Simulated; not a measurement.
## EuSi: geometry relaxation (part 1 of 2)

System: EuSi (Cmcm, 4 atoms in the cell).
Method: DFT PBE+U, scalar-relativistic, plane waves, PAW, Ueff = 6 eV on Eu f, spin-polarised.

The structure was built on a prototype by a generator; it need not be a known phase. It belongs to a series of runs on one base structure; here: volume × 0.980. Figures and captions count atoms from 1; the log counts them from 0 in places.

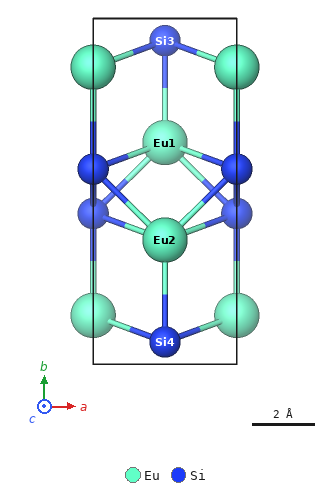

Figure 1. The structure as given in the input (ball-and-stick view of the cell 2 times as large as that of the calculation, set on its symmetry axes, along the c axis; atoms are numbered from 1 in the order of the input). An atom can appear more than once, as a periodic image. Near neighbours in the periodic cell (some may lie outside the picture): Eu has 7 Si at 3.17 to 3.30 Å; Si has 7 Eu at 3.17 to 3.30 Å and 2 Si at 2.44 Å.

Input:
```yaml
crystal:
  lattice:
    - [2.326413173, -5.5972640547, 0.0]
    - [2.326413173, 5.5972640547, 0.0]
    - [0.0, 0.0, 3.9521730582]
  atoms:
    - { symbol: Eu, position: [0.8589604971, 0.1410395029, 0.25], spin: 7.63 }
    - { symbol: Eu, position: [0.1410395029, 0.8589604971, 0.75], spin: 7.63 }
    - { symbol: Si, position: [0.564288401, 0.435711599, 0.25] }
    - { symbol: Si, position: [0.435711599, 0.564288401, 0.75] }
basis:
  ecutwfc: 420
  ecutrho_ratio: 4
kpoints:
  mp_grid: { grid: [8, 8, 8] }
hamiltonian:
  xc: pbe
  hubbard:
    sites:
      - { species: Eu, l: f, u_eff: 6.0, starting_ns: start.occupation_matrices }
    ns_hold: { iters: 6 }
scf:
  occupations: { method: gaussian, width: 0.05 }
  lower_state_search: "off"
output:
  forces: true
  stress: true
  eigenvalues: true
  populations: true
magnetization:
  spin_polarized: true
relax:
  f_tol: 0.01
  max_steps: 40
  cell: { stress_tol: 0.1, fix: [volume] }
```

Launch command:
```bash
dft run input.yaml --threads 2 --pin off --max-ram 2662MiB --backend cpu --events-out ev --progress --plain --runs-dir out
```

Log:
```
Eu: projections on atomic orbitals take those of the free atom [Kr 4d10] 4f7 5s2 5p6 5d0 6s2, of charge +0.00 (hamiltonian.pseudopotentials.projection_atoms); the dataset's partial waves leave at most 1.0e-3 of an orbital's norm unspanned inside its sphere
Si: projections on atomic orbitals take those of the free atom [Ne] 3s2 3p2, of charge +0.00 (hamiltonian.pseudopotentials.projection_atoms); the dataset's partial waves leave at most 6.1e-8 of an orbital's norm unspanned inside its sphere
hamiltonian.hubbard.sites[].starting_ns: atoms 0, 1 take their starting occupation matrices from start.occupation_matrices, whose run converged (SHA-256 )
Engine: dft, aarch64-unknown-linux-gnu
Pseudopotentials: kind: paw
Pseudopotential: Eu, paw, valence charge 17, recommended cutoff 420 eV (normal), Eu.paw
Pseudopotential: Si, paw, valence charge 4, recommended cutoff 420 eV (normal), Si.paw
Functional definition: PBE
  parameter kappa = 0.804
  parameter beta = 0.06672455060314922
  exchange = pbe_x(kappa = kappa, mu = beta*pi^2/3)
  correlation = pbe_c(beta = beta)
Crystal: 4 atoms, lattice volume = 102.927 Å³
Basis set: ecut = 420 eV, 2017 PW (Γ), exchange–correlation on 90×90×54 points (8 copies of the dense FFT grid, shifted against one another)
Bands: 35, of which v1, the nominal top of the filled ones, is band 21 counted from 1 (20 counted from 0)
Symmetry: 8 space group operations
Space group: Cmcm (ITA 63), of the structure as read, at distance tolerance 4.7e-5 Å
Magnetic group: BNS 63.457 (UNI 555), of the structure as read, at distance tolerance 4.7e-5 Å
k-points: 105 of 512
Non-local potential: Eu, projectors of the file, l = 0: 3, l = 1: 2, l = 2: 2, l = 3: 3
Non-local potential: Si, projectors of the file, l = 0: 2, l = 1: 2, l = 2: 2
PAW form: soft (Blöchl's): semilocal exchange-correlation on the pseudo side does not see the compensation charge
PAW one-centre angular grid: Eu, 590 points (default); XC on 64 Gauss nodes
PAW one-centre angular grid: Si, 110 points (default); XC on 64 Gauss nodes
Initial density: superposition of atomic densities (chi_scale 0.1, normalization cell)
Starting moments: Σ|m| = 15.26 μB on 2 of 4 sites
Initial wavefunctions: pseudopotential atomic-orbital guess
Functional: x = pbe(κ = 0.804, μ = 0.2195149727645171), c = pbe(β = 0.06672455060314922)
SCF iter   1: F=—  HF=-18802.508905 eV  |F-HF|=—  |Δ(HF+E_count)|=         —  Δρ=2.67e-1 (↑2.67e-1 ↓2.02e-1)  dr2=4.83e0  dr2_m=5.16e1  M=14.779 μB ∫|m|=15.057 μB  β_m=1.00  ethr=3.10e-3  ⟨swp⟩=6.6  Hψ=34372  notcnv=0
preconditioner: auto → Kerker (q_TF=auto, 2.350 Å⁻¹)  [metal: Δε(μ)=0.008 eV  Ē_g=12.682 eV  σ=0.050 eV  W_gap=0.08  n_scr=26 (ndim 8)  ℏωp=22.6 eV  f_vac=0.000  D(μ)=1.85/eV (n_scr^D=8)]
spin=Collinear: Kerker preconditioning applied to the charge; magnetization (m = ρ↑ − ρ↓) channel mixes plain (no charge-response kernel on spin).
SCF iter   2: F=—  HF=-18791.386934 eV  |F-HF|=—  |Δ(HF+E_count)|=    1.11e1  Δρ=4.83e-2 (↑4.83e-2 ↓2.11e-2)  dr2=1.66e0  dr2_m=9.88e-1  M=14.299 μB ∫|m|=14.623 μB  β_m=1.00  ethr=3.10e-3  ⟨swp⟩=4.0  Hψ=21138  notcnv=0  defer=405
SCF iter   3: F=—  HF=-18795.941042 eV  |F-HF|=—  |Δ(HF+E_count)|=    4.55e0  Δρ=1.03e-2 (↑1.03e-2 ↓6.80e-3)  dr2=5.11e-1  dr2_m=1.22e-2  M=14.236 μB ∫|m|=14.507 μB  β_m=1.00  ethr=3.10e-3  ⟨swp⟩=4.9  Hψ=20898  notcnv=0  defer=524
SCF iter   4: F=—  HF=-18800.622267 eV  |F-HF|=—  |Δ(HF+E_count)|=    4.68e0  Δρ=8.98e-3 (↑8.98e-3 ↓3.20e-3)  dr2=5.90e-2  dr2_m=2.41e-2  M=14.302 μB ∫|m|=14.529 μB  β_m=0.30  ethr=1.22e-3  ⟨swp⟩=5.1  Hψ=19334  notcnv=0  defer=552
SCF iter   5: F=—  HF=-18803.838214 eV  |F-HF|=—  |Δ(HF+E_count)|=    3.22e0  Δρ=5.39e-3 (↑2.91e-3 ↓5.39e-3)  dr2=1.48e-2  dr2_m=1.33e-2  M=14.327 μB ∫|m|=14.547 μB  β_m=1.00  ethr=1.40e-4  ⟨swp⟩=3.6  Hψ=16704  notcnv=0  defer=559
SCF iter   6: F=—  HF=-18805.173240 eV  |F-HF|=—  |Δ(HF+E_count)|=    1.34e0  Δρ=9.53e-3 (↑9.53e-3 ↓1.77e-3)  dr2=6.40e-2  dr2_m=2.56e-2  M=14.345 μB ∫|m|=14.549 μB  β_m=0.30  ethr=3.52e-5  ⟨swp⟩=6.1  Hψ=19822  notcnv=0  defer=601
SCF iter   7: F=—  HF=-18805.830393 eV  |F-HF|=—  |Δ(HF+E_count)|=   6.57e-1  Δρ=2.67e-3 (↑1.33e-3 ↓2.67e-3)  dr2=3.16e-3  dr2_m=2.96e-3  M=14.351 μB ∫|m|=14.564 μB  β_m=1.00  ethr=3.52e-5  ⟨swp⟩=4.2  Hψ=17031  notcnv=0  defer=591
Mixer restart at iter 7: flushing history
SCF iter   8: F=—  HF=-18806.120347 eV  |F-HF|=—  |Δ(HF+E_count)|=         —  Δρ=9.09e-4 (↑5.84e-4 ↓9.09e-4)  dr2=2.36e-4  dr2_m=4.23e-4  M=14.361 μB ∫|m|=14.574 μB  β_m=1.00  ethr=7.52e-6  ⟨swp⟩=3.4  Hψ=15765  notcnv=0  defer=580
SCF iter   9: F=—  HF=-18806.245326 eV  |F-HF|=—  |Δ(HF+E_count)|=   1.25e-1  Δρ=5.24e-4 (↑4.06e-4 ↓5.24e-4)  dr2=3.07e-4  dr2_m=6.80e-5  M=14.367 μB ∫|m|=14.581 μB  β_m=1.00  ethr=5.62e-7  ⟨swp⟩=2.6  Hψ=14984  notcnv=0  defer=578
SCF iter  10: F=—  HF=-18806.303914 eV  |F-HF|=—  |Δ(HF+E_count)|=   5.86e-2  Δρ=5.26e-4 (↑5.26e-4 ↓3.69e-4)  dr2=3.74e-4  dr2_m=3.83e-5  M=14.369 μB ∫|m|=14.583 μB  β_m=0.30  ethr=5.62e-7  ⟨swp⟩=2.9  Hψ=14162  notcnv=0  defer=578
Mixer restart at iter 10: flushing history
spin-set hold released at iteration 10 (site moments contracting): the magnetisation degrees of freedom join the quasi-Newton model from the next iteration; the mixer history was flushed
SCF iter  11: F=—  HF=-18806.329900 eV  |F-HF|=—  |Δ(HF+E_count)|=   2.60e-2  Δρ=4.32e-4 (↑2.42e-4 ↓4.32e-4)  dr2=1.44e-4  dr2_m=5.34e-5  M=14.368 μB ∫|m|=14.582 μB  β_m=0.62  ethr=5.62e-7  ⟨swp⟩=2.6  Hψ=13316  notcnv=0  defer=581
SCF iter  12: F=—  HF=-18806.356228 eV  |F-HF|=—  |Δ(HF+E_count)|=   2.63e-2  Δρ=2.56e-4 (↑1.64e-4 ↓2.56e-4)  dr2=1.33e-5  dr2_m=4.06e-5  M=14.368 μB ∫|m|=14.581 μB  β_m=0.74  ethr=3.44e-7  ⟨swp⟩=3.6  Hψ=17258  notcnv=0  defer=584
SCF iter  13: F=—  HF=-18806.356315 eV  |F-HF|=—  |Δ(HF+E_count)|=   8.72e-5  Δρ=2.66e-4 (↑2.66e-4 ↓5.69e-5)  dr2=3.65e-5  dr2_m=2.42e-5  M=14.368 μB ∫|m|=14.580 μB  β_m=0.68  ethr=3.16e-8  ⟨swp⟩=2.3  Hψ=13200  notcnv=0  defer=580
SCF iter  14: F=—  HF=-18806.356301 eV  |F-HF|=—  |Δ(HF+E_count)|=   1.43e-5  Δρ=2.82e-5 (↑2.04e-5 ↓2.82e-5)  dr2=4.38e-7  dr2_m=5.00e-7  M=14.368 μB ∫|m|=14.581 μB  β_m=0.73  ethr=3.16e-8  ⟨swp⟩=2.0  Hψ=12472  notcnv=0  defer=581
SCF iter  15: F=—  HF=-18806.356301 eV  |F-HF|=—  |Δ(HF+E_count)|=   4.92e-7  Δρ=7.50e-6 (↑4.93e-6 ↓7.50e-6)  dr2=1.12e-7  dr2_m=2.18e-8  M=14.368 μB ∫|m|=14.581 μB  β_m=0.87  ethr=1.04e-9  ⟨swp⟩=2.0  Hψ=11098  notcnv=0  defer=580
iter 16 did not close the SCF: its close was put off until two iterations running show no level that it waits for move by more than its bar (scf_convergence_deferred on its scf_iter line)
SCF iter  16: F=-18806.356301 eV  HF=-18806.356301 eV  |F-HF|=5.09e-9  |Δ(HF+E_count)|=   9.52e-8  Δρ=2.09e-6 (↑1.46e-6 ↓2.09e-6)  dr2=1.51e-8  dr2_m=1.21e-9  M=14.368 μB ∫|m|=14.581 μB  β_m=0.93  ethr=2.38e-10  ⟨swp⟩=16.8  Hψ=44664  notcnv=0
iter 17 did not close the SCF: its close was put off until two iterations running show no level that it waits for move by more than its bar (scf_convergence_deferred on its scf_iter line)
SCF iter  17: F=-18806.356301 eV  HF=-18806.356301 eV  |F-HF|=2.11e-10  |Δ(HF+E_count)|=   1.22e-8  Δρ=4.47e-7 (↑4.47e-7 ↓3.09e-7)  dr2=4.44e-10  dr2_m=5.46e-11  M=14.369 μB ∫|m|=14.581 μB  β_m=0.97  ethr=3.60e-11  ⟨swp⟩=2.9  Hψ=22521  notcnv=0
SCF iter  18: F=-18806.356301 eV  HF=-18806.356301 eV  |F-HF|=3.64e-12  |Δ(HF+E_count)|=  4.11e-10  Δρ=6.29e-8 (↑6.09e-8 ↓6.29e-8)  dr2=1.56e-11  dr2_m=1.04e-12  M=14.369 μB ∫|m|=14.581 μB  ethr=1.06e-12  ⟨swp⟩=1.2  Hψ=19349  notcnv=0
SCF 1 converged in 18 iterations: F = -18806.356301 eV  dr2 = 1.56e-11
  greatest PAW one-centre occupation: 1.000 electrons in one spin orbital (limit 2), on the Eu atom at site 1 (counted from 0), in its partial waves of l = 0
relax step   1: F+E_penalty+E_count = -18806.35630129 eV  Δ(F+E_penalty+E_count) = +0.000e0 eV  max|allowed force component| = 5.330e-2 eV/Å  Δτ_max = 0.0000 Å  P = +1.082 GPa  Ω = 102.927 Å³  fix = [volume]  reactions: volume +1.082 GPa  (18 SCF iters, dr2 threshold 1.00e-7 eV, accepted)
Basis set: ecut = 420 eV, 2025 PW (Γ), exchange–correlation on 90×90×54 points (8 copies of the dense FFT grid, shifted against one another)
Initial density: handed on by an earlier stage of this run
Starting moments: Σ|m| = 15.26 μB on 2 of 4 sites; this step starts from the density that it was given
Initial wavefunctions: those handed on with the density
iter 1 solved again at ethr=1.89e-5 eV; its pass at ethr=3.10e-3 eV (dr2=7.92e-3 eV) is discarded
SCF iter   1: F=—  HF=-18806.311734 eV  |F-HF|=—  |Δ(HF+E_count)|=         —  Δρ=1.06e-2 (↑1.06e-2 ↓8.24e-3)  dr2=7.85e-3  dr2_m=8.35e-2  M=14.385 μB ∫|m|=14.594 μB  β_m=0.30  ethr=1.89e-5  ⟨swp⟩=2.4  Hψ=42434  notcnv=0
preconditioner: auto → Kerker (q_TF=auto, 2.350 Å⁻¹)  [metal: Δε(μ)=0.003 eV  Ē_g=12.807 eV  σ=0.050 eV  W_gap=0.03  n_scr=26 (ndim 8)  ℏωp=22.6 eV  f_vac=0.000  D(μ)=1.45/eV (n_scr^D=8)]
spin=Collinear: Kerker preconditioning applied to the charge; magnetization (m = ρ↑ − ρ↓) channel mixes plain (no charge-response kernel on spin).
SCF iter   2: F=—  HF=-18806.332991 eV  |F-HF|=—  |Δ(HF+E_count)|=   2.13e-2  Δρ=7.56e-3 (↑7.56e-3 ↓6.00e-3)  dr2=3.73e-3  dr2_m=4.33e-2  M=14.385 μB ∫|m|=14.594 μB  β_m=0.65  ethr=1.87e-5  ⟨swp⟩=2.0  Hψ=10592  notcnv=0
SCF iter   3: F=—  HF=-18806.356864 eV  |F-HF|=—  |Δ(HF+E_count)|=   2.39e-2  Δρ=2.64e-4 (↑2.13e-4 ↓2.64e-4)  dr2=8.59e-5  dr2_m=3.32e-5  M=14.382 μB ∫|m|=14.592 μB  β_m=0.79  ethr=8.89e-6  ⟨swp⟩=2.1  Hψ=14102  notcnv=0
SCF iter   4: F=—  HF=-18806.356892 eV  |F-HF|=—  |Δ(HF+E_count)|=   2.78e-5  Δρ=2.17e-4 (↑2.17e-4 ↓5.07e-5)  dr2=5.13e-5  dr2_m=1.11e-5  M=14.381 μB ∫|m|=14.592 μB  β_m=0.65  ethr=2.04e-7  ⟨swp⟩=2.1  Hψ=14017  notcnv=0
SCF iter   5: F=—  HF=-18806.356871 eV  |F-HF|=—  |Δ(HF+E_count)|=   2.09e-5  Δρ=3.70e-5 (↑3.70e-5 ↓2.96e-5)  dr2=7.65e-6  dr2_m=4.34e-7  M=14.380 μB ∫|m|=14.591 μB  β_m=0.68  ethr=1.22e-7  ⟨swp⟩=2.2  Hψ=13076  notcnv=0
SCF iter   6: F=—  HF=-18806.356870 eV  |F-HF|=—  |Δ(HF+E_count)|=   4.00e-7  Δρ=1.53e-5 (↑9.87e-6 ↓1.53e-5)  dr2=2.12e-6  dr2_m=5.01e-8  M=14.380 μB ∫|m|=14.591 μB  β_m=0.84  ethr=1.82e-8  ⟨swp⟩=1.7  Hψ=9732  notcnv=0
SCF iter   7: F=-18806.356870 eV  HF=-18806.356870 eV  |F-HF|=1.87e-8  |Δ(HF+E_count)|=   1.79e-7  Δρ=2.93e-6 (↑2.64e-6 ↓2.93e-6)  dr2=2.36e-8  dr2_m=3.60e-9  M=14.379 μB ∫|m|=14.591 μB  ethr=4.23e-10  ⟨swp⟩=6.9  Hψ=38136  notcnv=0
SCF 2 converged in 7 iterations: F = -18806.356870 eV  dr2 = 2.36e-8
relax step   2: F+E_penalty+E_count = -18806.35687044 eV  Δ(F+E_penalty+E_count) = -5.691e-4 eV  max|allowed force component| = 2.696e-2 eV/Å  Δτ_max = 0.0140 Å  P = +0.966 GPa  Ω = 102.927 Å³  energy of the carried Pulay correction = +1.555e-17 eV  fix = [volume]  reactions: volume +0.966 GPa  (7 SCF iters, dr2 threshold 1.78e-7 eV, accepted)
iter 1 solved again at ethr=2.04e-6 eV; its pass at ethr=3.10e-3 eV (dr2=8.56e-4 eV) is discarded
SCF iter   1: F=—  HF=-18806.351483 eV  |F-HF|=—  |Δ(HF+E_count)|=         —  Δρ=3.71e-3 (↑3.71e-3 ↓2.88e-3)  dr2=8.46e-4  dr2_m=1.02e-2  M=14.374 μB ∫|m|=14.587 μB  β_m=0.30  ethr=2.04e-6  ⟨swp⟩=2.5  Hψ=41446  notcnv=0
preconditioner: auto → Kerker (q_TF=auto, 2.350 Å⁻¹)  [metal: Δε(μ)=0.013 eV  Ē_g=12.811 eV  σ=0.050 eV  W_gap=0.14  n_scr=26 (ndim 8)  ℏωp=22.6 eV  f_vac=0.000  D(μ)=1.45/eV (n_scr^D=8)]
spin=Collinear: Kerker preconditioning applied to the charge; magnetization (m = ρ↑ − ρ↓) channel mixes plain (no charge-response kernel on spin).
SCF iter   2: F=—  HF=-18806.354085 eV  |F-HF|=—  |Δ(HF+E_count)|=   2.60e-3  Δρ=2.65e-3 (↑2.65e-3 ↓2.10e-3)  dr2=3.92e-4  dr2_m=5.30e-3  M=14.374 μB ∫|m|=14.587 μB  β_m=0.65  ethr=2.01e-6  ⟨swp⟩=2.0  Hψ=8566  notcnv=0
SCF iter   3: F=—  HF=-18806.357017 eV  |F-HF|=—  |Δ(HF+E_count)|=   2.93e-3  Δρ=9.36e-5 (↑6.64e-5 ↓9.36e-5)  dr2=7.91e-6  dr2_m=4.09e-6  M=14.375 μB ∫|m|=14.587 μB  β_m=0.80  ethr=9.34e-7  ⟨swp⟩=2.3  Hψ=12274  notcnv=0
SCF iter   4: F=—  HF=-18806.357019 eV  |F-HF|=—  |Δ(HF+E_count)|=   2.43e-6  Δρ=5.27e-5 (↑5.27e-5 ↓1.39e-5)  dr2=3.23e-6  dr2_m=6.73e-7  M=14.375 μB ∫|m|=14.587 μB  β_m=0.69  ethr=1.88e-8  ⟨swp⟩=2.0  Hψ=11743  notcnv=0
SCF iter   5: F=—  HF=-18806.357018 eV  |F-HF|=—  |Δ(HF+E_count)|=   1.04e-6  Δρ=1.76e-5 (↑1.76e-5 ↓8.64e-6)  dr2=7.87e-7  dr2_m=8.11e-8  M=14.376 μB ∫|m|=14.587 μB  β_m=0.62  ethr=7.69e-9  ⟨swp⟩=2.0  Hψ=10874  notcnv=0
SCF iter   6: F=—  HF=-18806.357018 eV  |F-HF|=—  |Δ(HF+E_count)|=   1.38e-7  Δρ=4.93e-6 (↑4.87e-6 ↓4.93e-6)  dr2=2.27e-7  dr2_m=8.13e-9  M=14.376 μB ∫|m|=14.587 μB  β_m=0.81  ethr=1.87e-9  ⟨swp⟩=1.5  Hψ=8898  notcnv=0
SCF iter   7: F=—  HF=-18806.357018 eV  |F-HF|=—  |Δ(HF+E_count)|=   5.86e-9  Δρ=1.29e-6 (↑8.68e-7 ↓1.29e-6)  dr2=9.82e-9  dr2_m=4.37e-10  M=14.376 μB ∫|m|=14.587 μB  β_m=0.81  ethr=1.08e-10  ⟨swp⟩=5.9  Hψ=34854  notcnv=0
Mixer restart at iter 7: flushing history
SCF iter   8: F=—  HF=-18806.357018 eV  |F-HF|=—  |Δ(HF+E_count)|=         —  Δρ=6.33e-7 (↑4.62e-7 ↓6.33e-7)  dr2=1.25e-9  dr2_m=1.30e-10  M=14.376 μB ∫|m|=14.587 μB  β_m=0.81  ethr=2.34e-11  ⟨swp⟩=2.0  Hψ=9701  notcnv=0
SCF iter   9: F=-18806.357018 eV  HF=-18806.357018 eV  |F-HF|=1.20e-9  |Δ(HF+E_count)|=   2.16e-8  Δρ=3.70e-7 (↑3.70e-7 ↓3.48e-7)  dr2=3.93e-10  dr2_m=5.83e-11  M=14.376 μB ∫|m|=14.587 μB  ethr=2.97e-12  ⟨swp⟩=3.4  Hψ=15681  notcnv=0
SCF 3 converged in 9 iterations: F = -18806.357018 eV  dr2 = 3.93e-10
relax step   3: F+E_penalty+E_count = -18806.35701799 eV  Δ(F+E_penalty+E_count) = -1.476e-4 eV  max|allowed force component| = 1.896e-3 eV/Å  Δτ_max = 0.0049 Å  P = +0.992 GPa  Ω = 102.927 Å³  fix = [volume]  reactions: volume +0.992 GPa  (9 SCF iters, dr2 threshold 4.54e-8 eV, accepted)
Initial wavefunctions: pseudopotential atomic-orbital guess (no wavefunctions were taken with the density)
iter 1 solved again at ethr=2.49e-7 eV; its pass at ethr=3.10e-3 eV (dr2=1.04e-4 eV) is discarded
```

Time and hardware: the PBE+U fixed-volume relaxation behind this (4 atoms in its input) took 2.7 min on 2 threads of Arm Neoverse V1, with a peak memory of 1.1 GiB. The host was shared, so the time is rough. The program was a development build.
